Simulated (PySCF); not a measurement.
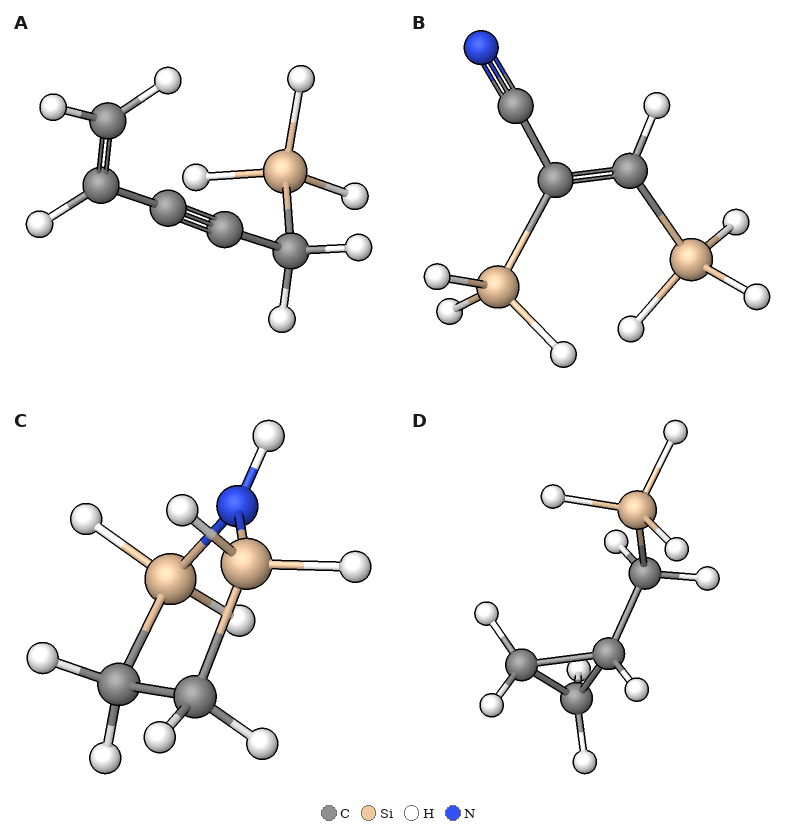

The picture comes from a calculation with PySCF.

Which panel belongs to which SMILES?
(1) C=CC#CC[SiH3]
(2) C1C[SiH2]N[SiH2]1
(3) [SiH3]CC1CC1
(4) N#C/C([SiH3])=C/[SiH3]

A is (1), B is (4), C is (2), D is (3).

Run times: 4 timed runs behind this (inputs of 13 to 15 atoms) needed 25 to 56 s of wall time each, on one thread of Arm Neoverse V1 or Arm Neoverse V2. The hosts were shared, so the times are rough.
